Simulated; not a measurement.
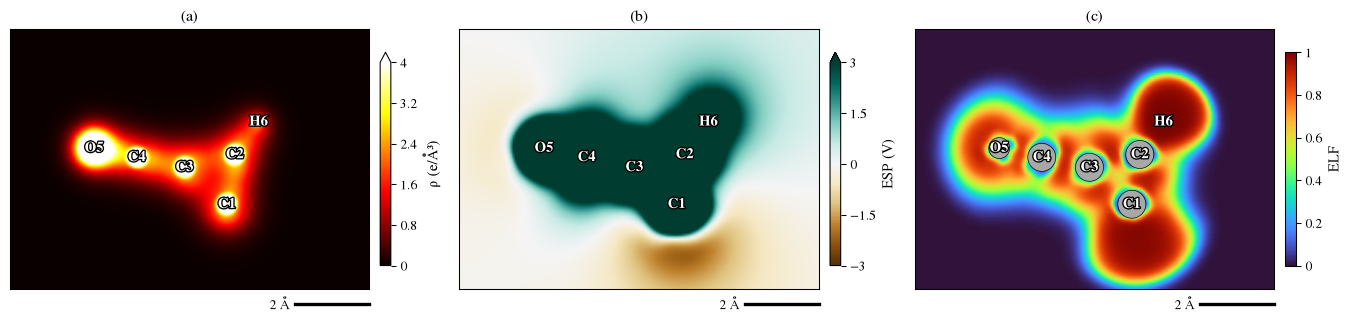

Figure 1: C$_{4}$HO (SMILES O=C=C1[C]=C1) (doublet). (a) total electron density; (b) electrostatic potential; (c) electron localisation function on the molecular plane. Grey discs cover the atomic cores in the ELF map.

Geometry: r2SCAN-D4/def2-SVP.

Level of theory: isolated molecule in a Gaussian basis; Kohn-Sham density functional theory, functional PBE0.

```yaml
atoms:
  - { symbol: C, position_ang: [-2.0604, -1.5954, -1.3063] }
  - { symbol: C, position_ang: [-1.0392, -2.3251, -0.7877] }
  - { symbol: C, position_ang: [-1.0522, -0.9966, -0.3494] }
  - { symbol: C, position_ang: [-0.5916, 0.0230, 0.3393] }
  - { symbol: O, position_ang: [-0.1723, 0.9266, 0.9580] }
  - { symbol: H, position_ang: [-0.4659, -3.2439, -0.6683] }
```

Read the bonding off the picture.

The section cuts through C, O and H sites. C–O (1.17 Å): the density is about 3.6 e/Å³ at the midpoint; the ELF peaks at about 0.85 between the atoms; a short, multiple covalent bond. C–C (1.31 Å): ρ is about 2.3 e/Å³ halfway; the ELF peaks at about 0.90 between the atoms (a multiple bond). C–H (1.09 Å): ρ at the midpoint is about 2 e/Å³; the ELF climbs to about 1 towards the hydrogen, as it does in any bond to H: a covalent bond by its length. C–C (1.36 Å): ρ at the midpoint is about 2.2 e/Å³; the ELF peaks at about 0.90 between the atoms: localised, covalent bonding. C–C (1.40 Å): ρ at the midpoint is about 1.9 e/Å³; the ELF peaks at about 0.85 between the atoms: a covalent bond. The ELF also peaks beside C1 and O5, away from the bonds: non-bonding electrons, paired or unpaired. Outside the dense part of the molecule the potential is most negative (−2.2 V) near C1.

Cost: the run behind this (6 atoms in its input) took 14 s of wall time on one thread of Arm Neoverse V1. Launch command: `dft run input.yaml --threads 1 --pin off --max-ram 2610MiB --events-out events.jsonl --progress --plain --runs-dir runs`. The host was shared, so the time is rough. The program was a development build.
